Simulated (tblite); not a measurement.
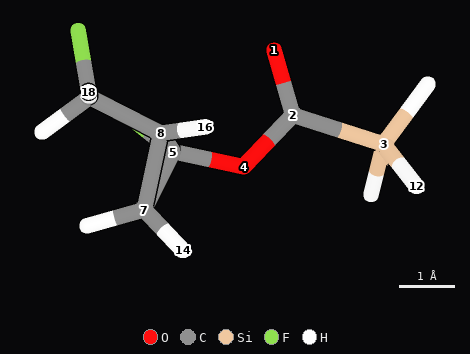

Figure 1. The starting structure (stick view, seen at a tilt; atoms are numbered from 1 in the order of the input). Bond lengths as drawn: C–C 1.50 to 1.53 Å, C–F 1.37 Å, C–H 1.09 to 1.13 Å, C–O 1.24 to 1.40 Å, C–Si 1.85 Å and H–Si 1.44 to 1.47 Å.

**Geometry relaxation, with input and output: C$_{5}$H$_{8}$F$_{2}$O$_{2}$Si**

System: C$_{5}$H$_{8}$F$_{2}$O$_{2}$Si.
Method: GFN2-xTB geometry optimisation, gas phase (tblite 0.8.0).

It belongs to a series of runs on one base structure; here: constitutional isomer.

**The input**
```
{"job": {"kind": "relax", "xc": "GFN2-xTB", "basis": "xTB"}, "charge": 0, "multiplicity": 1}
O      1.336900     0.553100    -2.085200
C      1.811600     0.132900    -1.021700
Si     3.614700     0.278900    -0.611800
O      0.956400    -0.469200    -0.121200
C     -0.422600    -0.642700    -0.317800
F     -0.774300    -1.375900    -1.421100
C     -1.189300    -0.758400     0.971300
C     -1.390600     0.444400     0.046000
C     -2.809900     0.408900    -0.515400
F     -2.858400     0.457600    -1.886400
H      4.104600    -1.082500    -0.376200
H      3.690900     1.001300     0.668200
H      4.375300     0.899500    -1.661400
H     -0.684100    -0.467500     1.916200
H     -1.962200    -1.546500     1.002000
H     -1.058000     1.419500     0.393700
H     -3.347800    -0.504000    -0.191500
H     -3.401800     1.256800    -0.063900
```

The first line tells a small driver script what to run in tblite; the rest is the geometry in Å.

Run as:
```bash
OMP_NUM_THREADS=1 python <driver script> task.json out
```

**The program's output**
```
step      E/eV     max force
  0    -926.91262    4.405
  1    -927.04611    4.783
  2    -927.19728    0.700
  3    -927.24211    0.649
  4    -927.29851    0.551
  5    -927.32542    0.490
  6    -927.36889    0.356
  7    -927.38848    0.292
  8    -927.40190    0.263
  9    -927.41125    0.203
 10    -927.42064    0.217
 11    -927.42928    0.212
 12    -927.43715    0.207
 13    -927.44465    0.244
 14    -927.45320    0.227
 15    -927.46222    0.236
 16    -927.47010    0.263
 17    -927.47628    0.204
 18    -927.48147    0.202
 19    -927.48679    0.208
 20    -927.49275    0.206
 21    -927.49875    0.200
 22    -927.50396    0.138
 23    -927.50801    0.135
 24    -927.51132    0.118
 25    -927.51435    0.128
 26    -927.51728    0.119
 27    -927.52046    0.138
 28    -927.52418    0.136
 29    -927.52826    0.175
 30    -927.53227    0.173
 31    -927.53574    0.125
 32    -927.53849    0.113
 33    -927.54101    0.109
 34    -927.54372    0.146
 35    -927.54660    0.156
 36    -927.54966    0.137
 37    -927.55291    0.140
 38    -927.55615    0.138
 39    -927.55928    0.128
 40    -927.56193    0.173
 41    -927.56454    0.157
 42    -927.56742    0.151
 43    -927.57334    0.147
 44    -927.57688    0.166
 45    -927.58369    0.173
 46    -927.58722    0.164
 47    -927.58939    0.169
 48    -927.59184    0.100
 49    -927.59477    0.099
 50    -927.59612    0.090
 51    -927.59829    0.116
 52    -927.59997    0.123
 53    -927.60161    0.079
 54    -927.60265    0.067
 55    -927.60346    0.064
 56    -927.60436    0.091
 57    -927.60532    0.088
 58    -927.60608    0.061
 59    -927.60657    0.060
 60    -927.60699    0.058
 61    -927.60739    0.045
 62    -927.60792    0.034
 63    -927.60809    0.034
 64    -927.60833    0.044
 65    -927.60855    0.042
 66    -927.60890    0.049
 67    -927.60926    0.047
 68    -927.60954    0.033
 69    -927.60972    0.029
 70    -927.60989    0.038
 71    -927.61017    0.054
 72    -927.61063    0.065
 73    -927.61131    0.067
 74    -927.61210    0.058
 75    -927.61286    0.062
 76    -927.61356    0.073
 77    -927.61418    0.072
 78    -927.61465    0.042
 79    -927.61487    0.086
 80    -927.61519    0.041
 81    -927.61550    0.038
 82    -927.61622    0.047
 83    -927.61665    0.046
 84    -927.61697    0.050
 85    -927.61719    0.040
 86    -927.61745    0.038
 87    -927.61778    0.051
 88    -927.61817    0.046
 89    -927.61848    0.035
 90    -927.61861    0.046
 91    -927.61879    0.036
 92    -927.61889    0.020
 93    -927.61901    0.022
 94    -927.61909    0.028
 95    -927.61917    0.022
 96    -927.61924    0.021
 97    -927.61931    0.020
 98    -927.61936    0.016
 99    -927.61940    0.012
100    -927.61943    0.015
101    -927.61946    0.014
102    -927.61951    0.017
103    -927.61958    0.024
104    -927.61965    0.023
105    -927.61969    0.024
106    -927.61972    0.014
107    -927.61975    0.016
108    -927.61980    0.017
109    -927.61985    0.025
110    -927.61995    0.025
111    -927.62007    0.026
112    -927.62023    0.021
113    -927.61929    0.177
114    -927.62039    0.023
115    -927.62050    0.019
116    -927.60831    0.589
117    -927.62058    0.016
118    -927.62065    0.013
119    -927.61998    0.214
120    -927.62088    0.014
121    -927.62103    0.027
122    -927.60746    0.664
123    -927.62111    0.025
124    -927.62120    0.029
125    -927.61018    0.626
126    -927.62137    0.030
127    -927.62152    0.033
128    -927.60947    0.636
129    -927.62172    0.034
130    -927.62189    0.038
131    -927.60819    0.662
132    -927.62208    0.040
133    -927.62223    0.045
134    -927.61551    0.495
135    -927.62246    0.051
136    -927.62262    0.059
137    -927.62124    0.291
138    -927.62290    0.074
139    -927.62304    0.088
140    -927.62314    0.166
141    -927.62331    0.116
142    -927.62342    0.113
143    -927.62537    0.135
144    -927.62727    0.183
145    -927.63195    0.113
146    -927.61827    0.751
147    -927.63536    0.177
148    -927.63560    0.351
149    -927.64111    0.120
150    -927.64169    0.548
151    -927.64655    0.161
152    -927.64868    0.103
153    -927.65095    0.218
154    -927.65233    0.104
155    -927.65297    0.116
156    -927.65470    0.146
157    -927.65608    0.106
158    -927.65718    0.107
159    -927.65846    0.083
160    -927.65961    0.107
161    -927.66062    0.115
162    -927.66167    0.123
163    -927.66296    0.089
164    -927.66421    0.115
165    -927.66544    0.109
166    -927.66659    0.144
167    -927.66799    0.103
168    -927.66949    0.096
169    -927.67158    0.106
170    -927.67273    0.113
171    -927.67431    0.119
172    -927.67612    0.111
173    -927.67803    0.156
174    -927.68013    0.168
175    -927.68229    0.118
176    -927.68551    0.150
177    -927.68744    0.098
178    -927.69096    0.139
179    -927.69400    0.118
180    -927.69665    0.139
181    -927.70013    0.179
182    -927.70384    0.170
183    -927.70868    0.180
184    -927.71140    0.177
185    -927.71381    0.126
186    -927.71565    0.103
187    -927.71745    0.088
188    -927.71928    0.071
189    -927.72008    0.070
190    -927.72088    0.064
191    -927.72139    0.057
192    -927.72182    0.041
193    -927.72211    0.039
194    -927.72238    0.045
195    -927.72264    0.042
196    -927.72286    0.035
197    -927.72302    0.024
198    -927.72316    0.020
199    -927.72325    0.019
200    -927.72331    0.022
201    -927.72334    0.020
202    -927.72338    0.018
203    -927.72343    0.019
204    -927.72348    0.016
205    -927.72352    0.013
206    -927.72356    0.012
207    -927.72359    0.012
208    -927.72362    0.011
209    -927.72367    0.014
210    -927.72371    0.019
211    -927.72376    0.022
212    -927.72382    0.024
213    -927.72388    0.019
214    -927.72393    0.014
215    -927.72395    0.008
```

**Trajectory as extended XYZ (Å, eV, eV/Å), 6 of the 216 frames kept, from step=0 to step=215**
```
18
Properties=species:S:1:pos:R:3:forces:R:3 step=0 energy=-926.91262
O     1.3369    0.5531   -2.0852    1.2230  -0.6540   1.9660
C     1.8116    0.1329   -1.0217   -3.4370   0.6270  -2.6830
Si    3.6147    0.2789   -0.6118    0.9170  -0.4170   1.0990
O     0.9564   -0.4692   -0.1212    0.4350  -0.0980  -0.0960
C    -0.4226   -0.6427   -0.3178    0.4370   0.5110  -0.0940
F    -0.7743   -1.3759   -1.4211    0.5260  -0.0080   0.8890
C    -1.1893   -0.7584    0.9713    0.3180   0.2070   0.3000
C    -1.3906    0.4444    0.0460   -1.1830  -0.5170   0.5140
C    -2.8099    0.4089   -0.5154   -0.4090   0.5170   0.2000
F    -2.8584    0.4576   -1.8864   -0.1610   0.2530   0.4600
H     4.1046   -1.0825   -0.3762   -0.0270  -0.0150  -0.0270
H     3.6909    1.0013    0.6682   -0.0170   0.0340  -0.1340
H     4.3753    0.8995   -1.6614    0.0210   0.2540  -0.3530
H    -0.6841   -0.4675    1.9162   -0.1920  -0.9050  -0.8190
H    -1.9622   -1.5465    1.0020    0.5680   0.7180   0.2270
H    -1.0580    1.4195    0.3937    0.1430  -0.2900  -0.2380
H    -3.3478   -0.5040   -0.1915    0.3230   0.1440  -0.4440
H    -3.4018    1.2568   -0.0639    0.5130  -0.3610  -0.7670
18
Properties=species:S:1:pos:R:3:forces:R:3 step=43 energy=-927.57334
O     0.9760    0.7161   -2.0057    0.0700  -0.0610   0.0830
C     1.5805    0.2052   -1.1104   -0.0030   0.0730  -0.0130
Si    3.4465    0.2644   -0.6651   -0.0680  -0.0010  -0.0370
O     0.9828   -0.5326   -0.1171    0.0420  -0.0290   0.0180
C    -0.3820   -0.7292   -0.1430    0.0180  -0.1080   0.0890
F    -0.7302   -1.6655   -1.0687    0.0140  -0.0260  -0.0070
C    -1.1435   -0.7297    1.1431   -0.0720   0.1210  -0.0080
C    -1.3438    0.3835    0.1299   -0.0360  -0.0460   0.0360
C    -2.6331    0.4306   -0.6517   -0.0280   0.0050   0.0160
F    -2.4311    1.0291   -1.8669   -0.0840   0.0200   0.0510
H     3.8617   -1.1184   -0.4673    0.0300  -0.0380   0.0100
H     3.4776    1.0034    0.5976    0.0580   0.0140  -0.0050
H     4.1981    0.9280   -1.7262   -0.0680   0.0030   0.0230
H    -0.6104   -0.5294    2.0618    0.0090   0.0540  -0.1360
H    -1.9464   -1.4473    1.2515    0.1120   0.0260  -0.0780
H    -0.9025    1.3544    0.3337   -0.0620  -0.0870   0.0020
H    -3.0164   -0.5784   -0.8455    0.0530   0.0460  -0.0390
H    -3.3925    1.0221   -0.1267    0.0130   0.0320  -0.0060
18
Properties=species:S:1:pos:R:3:forces:R:3 step=86 energy=-927.61745
O     0.9959    0.7171   -1.9019   -0.0140  -0.0090  -0.0090
C     1.6033    0.2029   -1.0100   -0.0030   0.0130   0.0030
Si    3.4914    0.2138   -0.6890    0.0000  -0.0020  -0.0080
O     0.9968   -0.5114   -0.0078   -0.0010   0.0000  -0.0200
C    -0.3658   -0.7209   -0.0767   -0.0070   0.0060  -0.0190
F    -0.6589   -1.7232   -0.9551   -0.0040  -0.0090  -0.0140
C    -1.1867   -0.6495    1.1653   -0.0280   0.0250   0.0050
C    -1.3653    0.3851    0.0765    0.0020  -0.0020  -0.0080
C    -2.6520    0.3903   -0.7177    0.0100   0.0080   0.0130
F    -2.6399    1.3915   -1.6508    0.0130  -0.0090   0.0300
H     3.8989   -1.1811   -0.5427    0.0110   0.0180  -0.0080
H     3.6792    0.9461    0.5628    0.0130   0.0000   0.0090
H     4.1206    0.8881   -1.8201   -0.0060  -0.0210   0.0210
H    -0.6927   -0.3688    2.0812   -0.0020   0.0010   0.0030
H    -1.9650   -1.3887    1.2721    0.0060  -0.0220   0.0280
H    -0.9609    1.3751    0.2510   -0.0190  -0.0040  -0.0120
H    -2.8018   -0.5516   -1.2563    0.0180   0.0160   0.0170
H    -3.5059    0.5914   -0.0571    0.0090  -0.0080  -0.0310
18
Properties=species:S:1:pos:R:3:forces:R:3 step=129 energy=-927.62172
O     0.9648    0.6578   -1.8916   -0.0010  -0.0090  -0.0040
C     1.5890    0.1800   -0.9902   -0.0010  -0.0020   0.0010
Si    3.4841    0.1902   -0.7124    0.0000  -0.0010  -0.0030
O     0.9978   -0.4984    0.0455   -0.0070  -0.0030  -0.0100
C    -0.3643   -0.7131   -0.0141   -0.0070  -0.0010  -0.0090
F    -0.6531   -1.7484   -0.8578    0.0030  -0.0090  -0.0040
C    -1.2045   -0.5908    1.2115    0.0050   0.0040  -0.0010
C    -1.3683    0.3937    0.0757   -0.0020   0.0030  -0.0020
C    -2.6193    0.3721   -0.7767   -0.0080  -0.0190  -0.0170
F    -2.7667    1.5730   -1.4170   -0.0050  -0.0170   0.0110
H     3.9054   -1.2053   -0.6294    0.0000  -0.0010   0.0090
H     3.7065    0.8847    0.5546    0.0060  -0.0040   0.0040
H     4.0811    0.8889   -1.8442    0.0040   0.0110  -0.0010
H    -0.7248   -0.2646    2.1202    0.0000  -0.0020   0.0050
H    -1.9739   -1.3364    1.3434    0.0060   0.0100   0.0060
H    -0.9723    1.3918    0.2165   -0.0050   0.0040   0.0050
H    -2.5733   -0.4038   -1.5492    0.0080   0.0310   0.0110
H    -3.5169    0.2349   -0.1612    0.0040   0.0070  -0.0020
18
Properties=species:S:1:pos:R:3:forces:R:3 step=172 energy=-927.67612
O     1.0136    0.0161   -2.0979    0.0180  -0.0020   0.0550
C     1.6004   -0.1504   -1.0663   -0.0250   0.0690  -0.0830
Si    3.4585    0.1462   -0.6927    0.0000  -0.0370   0.0550
O     0.9742   -0.5385    0.0859   -0.0130   0.0120   0.0020
C    -0.3980   -0.7128    0.0599   -0.0070  -0.0210   0.0230
F    -0.7408   -1.8454   -0.6195   -0.0350   0.0250   0.0450
C    -1.2011   -0.3472    1.2618    0.0160   0.0200  -0.0230
C    -1.3287    0.4577   -0.0128    0.0580  -0.0030  -0.0500
C    -2.5776    0.3917   -0.8542    0.0240  -0.0860  -0.0250
F    -3.3142    1.5341   -0.6651   -0.0130  -0.0010  -0.0480
H     4.2022   -1.1004   -0.8512   -0.0610  -0.0310  -0.0090
H     3.4664    0.6008    0.6953    0.0580   0.0170   0.0110
H     3.9406    1.1554   -1.6285   -0.0230   0.0230  -0.0230
H    -0.6806    0.0982    2.0931    0.0220  -0.0380   0.0500
H    -2.0106   -1.0086    1.5291    0.0000   0.0080  -0.0050
H    -0.8588    1.4345   -0.0266   -0.0100  -0.0020  -0.0200
H    -2.3392    0.3231   -1.9231   -0.0030   0.0930   0.0600
H    -3.2150   -0.4481   -0.5636   -0.0060  -0.0480  -0.0140
18
Properties=species:S:1:pos:R:3:forces:R:3 step=215 energy=-927.72395
O     0.9495    0.3099   -1.9370    0.0010   0.0010   0.0020
C     1.5777    0.0118   -0.9610    0.0000   0.0010  -0.0030
Si    3.4805    0.0239   -0.7360    0.0050  -0.0020  -0.0030
O     0.9855   -0.4298    0.1917    0.0000  -0.0020  -0.0060
C    -0.3815   -0.6244    0.1748   -0.0010   0.0010  -0.0010
F    -0.6815   -1.8345   -0.3868    0.0000   0.0010  -0.0050
C    -1.2410   -0.1644    1.2999    0.0000   0.0010   0.0030
C    -1.3417    0.4990   -0.0586   -0.0020   0.0010   0.0050
C    -2.5406    0.2692   -0.9393    0.0010  -0.0070   0.0040
F    -3.5504    1.1393   -0.6021    0.0030   0.0000   0.0020
H     3.9423   -1.3308   -1.0307   -0.0040   0.0010   0.0040
H     3.7336    0.3884    0.6549   -0.0010   0.0020  -0.0020
H     4.0126    0.9930   -1.6890    0.0000  -0.0010   0.0060
H    -0.7720    0.3758    2.1062    0.0010   0.0030   0.0020
H    -2.0404   -0.8239    1.6003   -0.0010   0.0020  -0.0030
H    -0.9107    1.4881   -0.1544    0.0010  -0.0030  -0.0050
H    -2.2923    0.4589   -1.9887   -0.0050   0.0000   0.0030
H    -2.9384   -0.7431   -0.8206    0.0020   0.0010  -0.0030
```

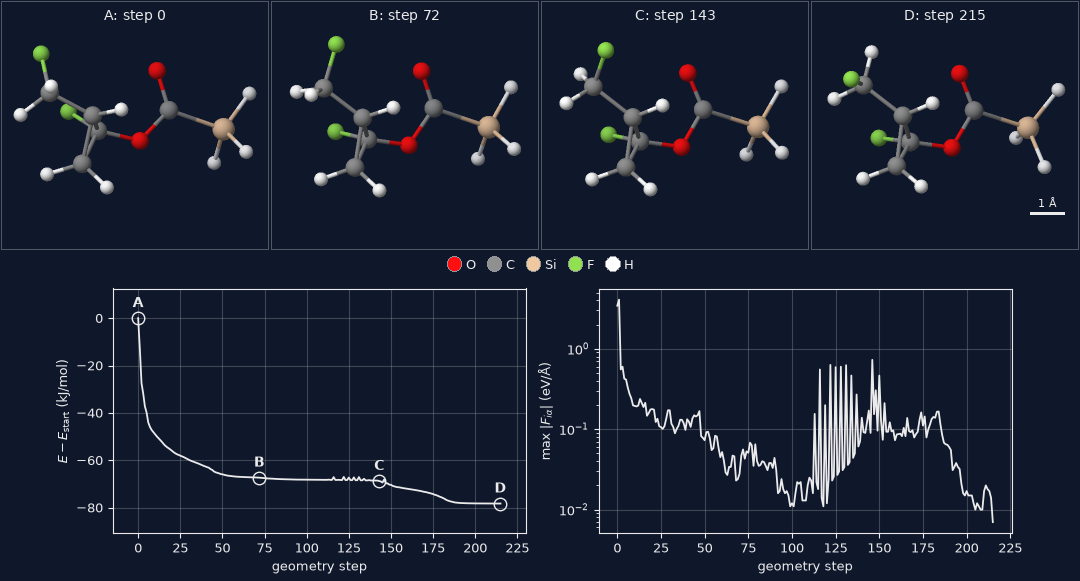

Figure 2. Frames of the relaxation (ball-and-stick view, seen at a tilt) above the curves, on which the letters mark them (steps are counted from 0).

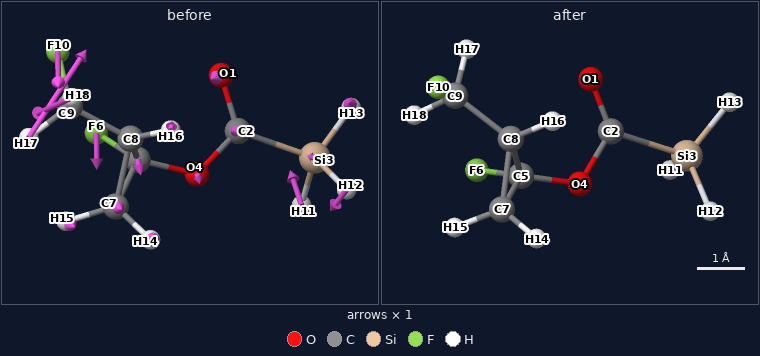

Figure 3. Before (left) and after (right) the relaxation, at one scale (ball-and-stick view, seen at a tilt). The pink arrows give the displacements, at true length. H17 moves most after the best rigid fit: 2.35 Å. Largest moves by element: H 2.35 Å, F 1.77 Å, O 0.47 Å, C 0.47 Å, Si 0.17 Å. Among the contacts that change: C2–Si3 1.855 → 1.916 Å, O1–C2 1.238 → 1.198 Å, C9–H18 1.128 → 1.094 Å, C7–H14 1.110 → 1.078 Å. Among the angles that change: C7–C8–C9 109.0° → 120.7°, Si3–C2–O4 119.5° → 109.4°, O4–C5–C7 113.0° → 121.2°. After 215 geometry steps the energy has fallen by 78.3 kJ/mol. Largest force component: 3.4 eV/Å at the start, 0.007 eV/Å at the end. (Atoms are counted from 1 in the order of the input.)

**Key numbers**

- outcome: converged
- total energy: −927.7240 eV
- hardware: 1 CPU thread, shared host
- wall time: 1.8 s
- peak memory: 0.18 GiB

Hardware used: one thread of Arm Neoverse V1. The machine was shared with other jobs.
